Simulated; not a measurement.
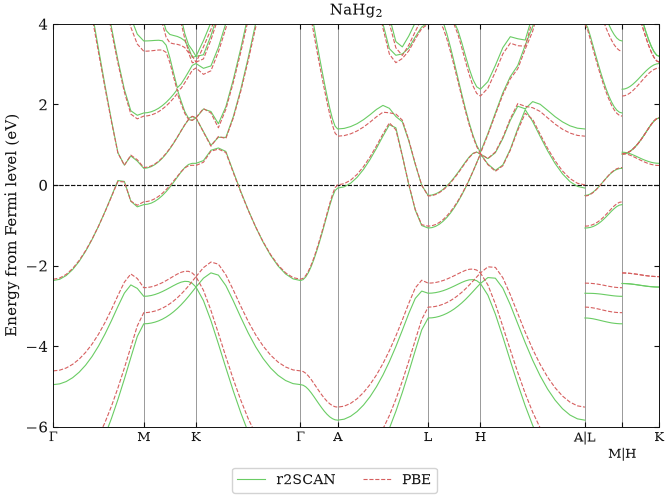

Band structures of NaHg$_{2}$, space group P-3m1, 3 atoms in the cell, by two methods on the same cell. Each is counted from its own Fermi level.

How do the methods compare?

Both give a metal. The 3 bands that come within 1 eV of the Fermi level differ by 0.08 eV on average and by 0.38 eV at most (between Γ and A).

Settings. r2SCAN: DFT r2SCAN, scalar-relativistic, plane waves, PAW, no spin polarisation, 18×18×6 k mesh, 500 eV cutoff, Gaussian smearing of 0.1 eV. PBE: DFT PBE, scalar-relativistic, plane waves, PAW, no spin polarisation, 18×18×6 k mesh, 420 eV cutoff.

The structure is an invented one, so it need not be a known or stable phase. Spin-orbit coupling is left out, which matters for Hg.

Timing: of two timed runs behind this (inputs of 3 atoms), the shorter needed 61 s of wall time and the longer 2 min, on one thread of Arm Neoverse V2. The hosts were shared, and the program was a development build.
